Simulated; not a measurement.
Geometry relaxation of CH4AlO2 (charge +1)

The run: geometry relaxation of CH4AlO2, charge +1. Method and program: r2SCAN/def2-SVP, RKS.

The geometry comes from this level: PBE0-D4/def2-TZVP.

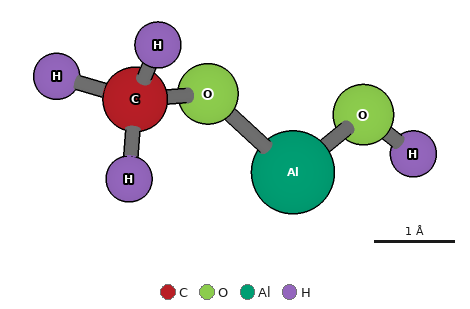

The input geometry (ball-and-stick view, seen at a tilt). Sticks mark near contacts.

## Results in brief

- outcome: converged
- total energy: −432.832330 hartree
- basis functions: 80
- largest force: 0.010 eV/Å
- SCF solution under orbital rotations: stable
- hardware: 1 thread of Arm Neoverse V1, 24 GiB of memory available, shared host
- wall time: 34 s
- peak memory: 0.15 GiB

## Input
```yaml
crystal:
  periodic: [false, false, false]
  atoms:
    - {symbol: C, position_ang: [0.292700, 1.365900, -0.669900]}
    - {symbol: O, position_ang: [-0.035800, 0.282500, 0.144300]}
    - {symbol: Al, position_ang: [-0.062600, -1.399600, 0.093000]}
    - {symbol: O, position_ang: [-0.601900, -2.191900, 1.497900]}
    - {symbol: H, position_ang: [0.661200, 1.058300, -1.655900]}
    - {symbol: H, position_ang: [-0.585400, 2.002400, -0.820800]}
    - {symbol: H, position_ang: [1.070000, 1.971500, -0.192500]}
    - {symbol: H, position_ang: [-0.646300, -3.146000, 1.548200]}
basis:
  gaussian:
    orbitals: def2-SVP
total_charge: 1
hamiltonian:
  xc: r2scan
relax: {}
```

Command:
```bash
dft run molecule.yaml --threads 1 --pin off --max-ram 3480MiB --events-out events.jsonl --progress --plain --runs-dir runs
```

## The program's output
```
The last accepted step is kept in runs//last_step.txt (removed where the run ends without a failure and the disk answers)
Functional definition: r2SCAN
  name "r2SCAN"
  parameter k0 = 0.174
  parameter k1 = 0.065
  parameter a1 = 4.9479
  exchange = r2scan_x(k0 = k0, k1 = k1, a1 = a1)
  correlation = r2scan_c
869 factors; their error is unknown
mean field evaluation 1: about -11751.6887 eV, gradient 1.1e2 eV
mean field evaluation 2: about -11601.8192 eV, gradient 2.5e2 eV
mean field evaluation 4: about -11774.9043 eV, gradient 3.4e1 eV
mean field evaluation 8: about -11777.0420 eV, gradient 2.9e-1 eV
mean field evaluation 16: about -11777.0063 eV, gradient 3.2e-5 eV
mean field -11777.00628235 eV, -432.7969981350 hartree, gradient 3.1e-5 eV, S^2 0.000000; 0 other end points of the search recorded, 0 dependent functions left out
the calculation of the forces begins
reference -11777.00629348 eV, -432.7969985438 hartree; 19, 19 occupied and 61, 61 virtual orbitals, 869 factors
relax step   1: F+E_penalty+E_count = -11777.00628235 eV  Δ(F+E_penalty+E_count) = +0.000e0 eV  max|allowed force component| = 2.128e0 eV/Å  Δτ_max = 0.0000 Å  (28 SCF iters, accepted)
these checks for a lower state are left out or cut short: starts, cluster_reference, orbital_swaps, neighbouring_geometries, increment
869 factors; their error is unknown
mean field -11777.26354216 eV, -432.8064522583 hartree, gradient 7.6e-6 eV, S^2 0.000000; 0 other end points of the search recorded, 0 dependent functions left out
the calculation of the forces begins
reference -11777.26355331 eV, -432.8064526683 hartree; 19, 19 occupied and 61, 61 virtual orbitals, 869 factors
relax step   2: F+E_penalty+E_count = -11777.26354216 eV  Δ(F+E_penalty+E_count) = -2.573e-1 eV  max|allowed force component| = 1.809e0 eV/Å  Δτ_max = 0.1072 Å  (32 SCF iters, accepted)
these checks for a lower state are left out or cut short: starts, cluster_reference, orbital_swaps, neighbouring_geometries, increment
869 factors; their error is unknown
mean field evaluation 32: about -11777.6003 eV, gradient 1.9e-5 eV
mean field -11777.60034537 eV, -432.8188295480 hartree, gradient 1.9e-5 eV, S^2 0.000000; 0 other end points of the search recorded, 0 dependent functions left out
the calculation of the forces begins
reference -11777.60035677 eV, -432.8188299672 hartree; 19, 19 occupied and 61, 61 virtual orbitals, 869 factors
relax step   3: F+E_penalty+E_count = -11777.60034537 eV  Δ(F+E_penalty+E_count) = -3.368e-1 eV  max|allowed force component| = 2.599e0 eV/Å  Δτ_max = 0.2000 Å  (32 SCF iters, accepted)
these checks for a lower state are left out or cut short: starts, cluster_reference, orbital_swaps, neighbouring_geometries, increment
869 factors; their error is unknown
mean field -11777.82626600 eV, -432.8271319780 hartree, gradient 8.3e-6 eV, S^2 0.000000; 0 other end points of the search recorded, 0 dependent functions left out
the calculation of the forces begins
reference -11777.82627735 eV, -432.8271323951 hartree; 19, 19 occupied and 61, 61 virtual orbitals, 869 factors
relax step   4: F+E_penalty+E_count = -11777.82626600 eV  Δ(F+E_penalty+E_count) = -2.259e-1 eV  max|allowed force component| = 1.069e0 eV/Å  Δτ_max = 0.1781 Å  (29 SCF iters, accepted)
these checks for a lower state are left out or cut short: starts, cluster_reference, orbital_swaps, neighbouring_geometries, increment
869 factors; their error is unknown
mean field -11777.94678061 eV, -432.8315608084 hartree, gradient 1.3e-5 eV, S^2 0.000000; 0 other end points of the search recorded, 0 dependent functions left out
the calculation of the forces begins
reference -11777.94679192 eV, -432.8315612240 hartree; 19, 19 occupied and 61, 61 virtual orbitals, 869 factors
relax step   5: F+E_penalty+E_count = -11777.94678061 eV  Δ(F+E_penalty+E_count) = -1.205e-1 eV  max|allowed force component| = 2.414e-1 eV/Å  Δτ_max = 0.1999 Å  (33 SCF iters, accepted)
these checks for a lower state are left out or cut short: starts, cluster_reference, orbital_swaps, neighbouring_geometries, increment
869 factors; their error is unknown
mean field -11777.96729226 eV, -432.8323145976 hartree, gradient 1.2e-5 eV, S^2 0.000000; 0 other end points of the search recorded, 0 dependent functions left out
the calculation of the forces begins
reference -11777.96730367 eV, -432.8323150169 hartree; 19, 19 occupied and 61, 61 virtual orbitals, 869 factors
relax step   6: F+E_penalty+E_count = -11777.96729226 eV  Δ(F+E_penalty+E_count) = -2.051e-2 eV  max|allowed force component| = 1.324e-1 eV/Å  Δτ_max = 0.1039 Å  (33 SCF iters, accepted)
these checks for a lower state are left out or cut short: starts, cluster_reference, orbital_swaps, neighbouring_geometries, increment
869 factors; their error is unknown
mean field -11777.96768662 eV, -432.8323290901 hartree, gradient 1.0e-5 eV, S^2 0.000000; 0 other end points of the search recorded, 0 dependent functions left out
the calculation of the forces begins
reference -11777.96769803 eV, -432.8323295094 hartree; 19, 19 occupied and 61, 61 virtual orbitals, 869 factors
relax step   7: F+E_penalty+E_count = -11777.96768662 eV  Δ(F+E_penalty+E_count) = -3.944e-4 eV  max|allowed force component| = 2.361e-2 eV/Å  Δτ_max = 0.0164 Å  (29 SCF iters, accepted)
these checks for a lower state are left out or cut short: starts, cluster_reference, orbital_swaps, neighbouring_geometries, increment
869 factors; their error is unknown
mean field evaluation 64: about -11778.0057 eV, gradient 2.0e-4 eV
mean field -11777.96770323 eV, -432.8323297003 hartree, gradient 1.0e-5 eV, S^2 0.000000; 0 other end points of the search recorded, 0 dependent functions left out
the calculation of the forces begins
reference -11777.96771464 eV, -432.8323301196 hartree; 19, 19 occupied and 61, 61 virtual orbitals, 869 factors
relax step   8: F+E_penalty+E_count = -11777.96770323 eV  Δ(F+E_penalty+E_count) = -1.661e-5 eV  max|allowed force component| = 9.004e-3 eV/Å  Δτ_max = 0.0039 Å  (30 SCF iters, accepted)
```

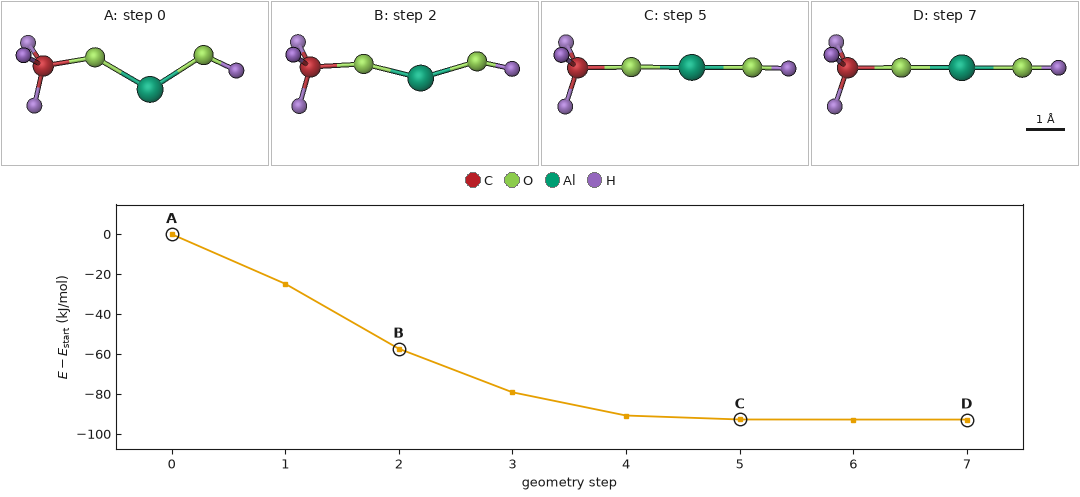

Frames of the relaxation (ball-and-stick view, seen at a tilt) above the curves, on which the letters mark them (the first geometry is step 0 here and step 1 in the log).

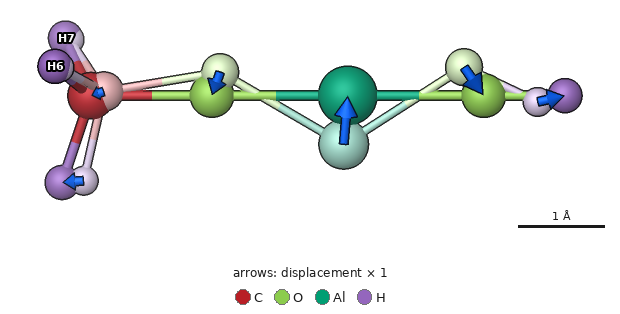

Start (faint) and end (solid) with the displacements as blue arrows, at true length (ball-and-stick view, seen at a tilt). The two geometries are laid on each other by the best rigid fit. After 7 geometry steps the energy has fallen by 92.8 kJ/mol. The largest force component goes from 2.1 to 0.009 eV/Å. The atom that moves furthest after the best rigid fit is Al3 (0.58 Å). By element the largest moves are Al 0.58 Å, O 0.41 Å, H 0.33 Å, C 0.16 Å. Among the contacts that change: Al3–O4 1.701 → 1.603 Å, O2–Al3 1.683 → 1.602 Å, C1–O2 1.394 → 1.425 Å. Among the angles that change: O2–Al3–O4 116.5° → 180.0°, Al3–O4–H8 121.5° → 180.0°, C1–O2–Al3 139.7° → 179.9°. (Atoms are counted from 1 in the order of the input.)

```
869 factors; their error is unknown
mean field -11777.96770323 eV, -432.8323297003 hartree, gradient 1.0e-5 eV, S^2 0.000000; 1 other end points of the search recorded, 0 dependent functions left out
the calculation of the forces begins
reference -11777.96771464 eV, -432.8323301196 hartree; 19, 19 occupied and 61, 61 virtual orbitals, 869 factors
Total energy: -11777.96771464 eV, -432.8323301196 hartree
Atom 0 at     0.335777     1.473006    -0.778974 Å, force    -0.000150    -0.000599     0.000275 eV/Å
Atom 1 at     0.063414     0.233262    -0.130220 Å, force    -0.000920    -0.005001     0.002120 eV/Å
Atom 2 at    -0.241777    -1.161333     0.596106 Å, force     0.002058     0.009004    -0.004970 eV/Å
Atom 3 at    -0.547170    -2.556944     1.322858 Å, force    -0.000883    -0.004216     0.002232 eV/Å
Atom 4 at     0.716574     1.269744    -1.788434 Å, force     0.000045     0.000485    -0.000042 eV/Å
Atom 5 at    -0.593189     2.055198    -0.837280 Å, force    -0.000041     0.000049     0.000069 eV/Å
Atom 6 at     1.087636     2.021306    -0.196395 Å, force    -0.000000     0.000023     0.000085 eV/Å
Atom 7 at    -0.729365    -3.391137     1.756640 Å, force    -0.000108     0.000254     0.000231 eV/Å
Dipole moment:    -0.083860    -0.384000     0.199630 e Å
```

## Trajectory as extended XYZ (Å, eV, eV/Å), 8 frames, from step=1 to step=8
```
8
Properties=species:S:1:pos:R:3:forces:R:3 step=1 energy=-11777.00628
C     0.2927    1.3659   -0.6699    0.2213   1.0348  -0.5511
O    -0.0358    0.2825    0.1443    0.1896  -1.5720  -0.6201
Al   -0.0626   -1.3996    0.0930   -0.7561   1.1078   2.1285
O    -0.6019   -2.1919    1.4979    0.5610   0.1824  -1.5072
H     0.6612    1.0583   -1.6559    0.0501   0.0122  -0.1200
H    -0.5854    2.0024   -0.8208   -0.2622   0.0043   0.0210
H     1.0700    1.9715   -0.1925    0.1857  -0.0050   0.1915
H    -0.6463   -3.1460    1.5482   -0.1893  -0.7644   0.4575
8
Properties=species:S:1:pos:R:3:forces:R:3 step=2 energy=-11777.26354
C     0.3053    1.3989   -0.7019    0.1018   0.7361  -0.2319
O    -0.0296    0.3079    0.1291    0.1994  -1.4529  -0.6478
Al   -0.0988   -1.3680    0.1888   -0.6315   1.1412   1.8090
O    -0.6133   -2.2722    1.5257    0.4996  -0.1505  -1.3761
H     0.6759    1.0941   -1.6907   -0.0019  -0.0868   0.0035
H    -0.5859    2.0267   -0.8454   -0.0582  -0.0467   0.0469
H     1.0871    1.9952   -0.2098    0.0111  -0.0475   0.0747
H    -0.6487   -3.2395    1.5485   -0.1204  -0.0929   0.3217
8
Properties=species:S:1:pos:R:3:forces:R:3 step=3 energy=-11777.60035
C     0.3163    1.4210   -0.7299    0.0042   0.1703   0.0057
O     0.0228    0.2286   -0.0197    0.4971   2.5987  -1.1575
Al   -0.1566   -1.2673    0.3516    0.0814  -0.5308  -0.2698
O    -0.5699   -2.3525    1.4011   -0.4556  -1.5424   1.1283
H     0.6912    1.1707   -1.7259    0.0619   0.0427  -0.1638
H    -0.6003    2.0156   -0.8131   -0.0662   0.0434   0.0003
H     1.0759    1.9824   -0.1746    0.0502   0.0417   0.0466
H    -0.6875   -3.2554    1.6548   -0.1730  -0.8237   0.4102
8
Properties=species:S:1:pos:R:3:forces:R:3 step=4 energy=-11777.82627
C     0.3331    1.4865   -0.7700   -0.0058  -0.2483  -0.0183
O     0.0471    0.2681   -0.0815   -0.1203  -1.0688   0.2476
Al   -0.1787   -1.2724    0.4165   -0.2709   0.4455   0.7699
O    -0.5875   -2.4953    1.4355    0.2576   0.2811  -0.6769
H     0.7081    1.2369   -1.7686    0.0445   0.1739  -0.0982
H    -0.5863    2.0777   -0.8343   -0.1282  -0.0005  -0.0568
H     1.0816    2.0454   -0.1987    0.1351  -0.0089   0.0417
H    -0.7254   -3.4039    1.7455    0.0879   0.4261  -0.2089
8
Properties=species:S:1:pos:R:3:forces:R:3 step=5 energy=-11777.94678
C     0.3365    1.4723   -0.7809   -0.0328  -0.0521   0.0870
O     0.0448    0.2641   -0.0750    0.0146  -0.1763  -0.0528
Al   -0.2363   -1.1765    0.5822   -0.0391   0.2414   0.1192
O    -0.5824   -2.5099    1.4193    0.0785   0.0823  -0.2038
H     0.7129    1.2266   -1.7821    0.0026  -0.0100  -0.0070
H    -0.5841    2.0652   -0.8571   -0.0147  -0.0098  -0.0101
H     1.0940    2.0329   -0.2182    0.0171  -0.0103   0.0014
H    -0.6935   -3.4317    1.6562   -0.0262  -0.0651   0.0660
8
Properties=species:S:1:pos:R:3:forces:R:3 step=6 energy=-11777.96729
C     0.3356    1.4713   -0.7784    0.0059   0.0360  -0.0174
O     0.0592    0.2410   -0.1176    0.0032   0.0033  -0.0065
Al   -0.2439   -1.1558    0.6022   -0.0016   0.0045   0.0046
O    -0.5496   -2.5498    1.3291   -0.0225  -0.1324   0.0526
H     0.7152    1.2565   -1.7857    0.0039   0.0056  -0.0094
H    -0.5910    2.0563   -0.8424   -0.0037   0.0060  -0.0014
H     1.0895    2.0230   -0.2020    0.0042   0.0049   0.0023
H    -0.7230   -3.3993    1.7392    0.0108   0.0720  -0.0248
8
Properties=species:S:1:pos:R:3:forces:R:3 step=7 energy=-11777.96769
C     0.3358    1.4728   -0.7790   -0.0001   0.0007  -0.0002
O     0.0623    0.2350   -0.1269    0.0024   0.0088  -0.0057
Al   -0.2424   -1.1600    0.5980   -0.0025  -0.0133   0.0058
O    -0.5475   -2.5567    1.3234    0.0055   0.0236  -0.0129
H     0.7163    1.2667   -1.7880   -0.0002   0.0005   0.0006
H    -0.5927    2.0558   -0.8387    0.0002  -0.0008   0.0006
H     1.0882    2.0220   -0.1979   -0.0006  -0.0009   0.0005
H    -0.7281   -3.3927    1.7534   -0.0048  -0.0186   0.0113
8
Properties=species:S:1:pos:R:3:forces:R:3 step=8 energy=-11777.96770
C     0.3358    1.4730   -0.7790   -0.0001  -0.0006   0.0003
O     0.0634    0.2333   -0.1302   -0.0009  -0.0050   0.0021
Al   -0.2418   -1.1613    0.5961    0.0021   0.0090  -0.0050
O    -0.5472   -2.5569    1.3229   -0.0009  -0.0042   0.0022
H     0.7166    1.2697   -1.7884    0.0000   0.0005   0.0000
H    -0.5932    2.0552   -0.8373    0.0000   0.0000   0.0001
H     1.0876    2.0213   -0.1964    0.0000   0.0000   0.0001
H    -0.7294   -3.3911    1.7566   -0.0001   0.0003   0.0002
```
